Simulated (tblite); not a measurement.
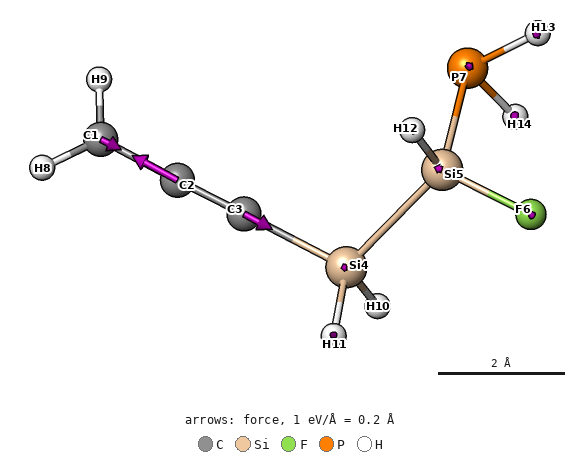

Starting geometry of C₃H₇FPSi₂ (multiplicity 2) with the computed forces as purple arrows. The picture is a ball-and-stick view, seen at a tilt.

All numbers below come from GFN2-xTB geometry optimisation, gas phase in tblite. 

Question: Is this structure relaxed? If not, where do the atoms go?

Answer: It isn't relaxed: the largest force vector, on C2, is 4.24 eV/Å. The final displacements have little in common with the starting forces (cosine between the two patterns 0.14). The energy falls by 0.313 eV in 191 geometry steps. H13 moves most after the best rigid fit: 2.01 Å. By element the largest moves are H 2.01 Å, P 0.79 Å, F 0.78 Å, Si 0.19 Å, C 0.18 Å. Among the contacts that change: C1–C2 1.404 → 1.340 Å, C3–Si4 1.864 → 1.823 Å, P7–H13 1.415 → 1.386 Å, Si4–H11 1.496 → 1.467 Å. Bond angles that change, for instance: F6–Si5–H12 108.4° → 101.2°, Si4–Si5–P7 111.9° → 118.7°, Si4–Si5–H12 111.5° → 117.6°. Among other motions, groups turn about Si5–P7 by about 125°, Si4–Si5 by about 20°.

The GFN2-xTB geometry optimisation behind this (14 atoms in its input) took 1.4 s on one thread of Arm Neoverse V2, with a peak memory of 0.18 GiB. The host was shared with other jobs, which can slow a run.
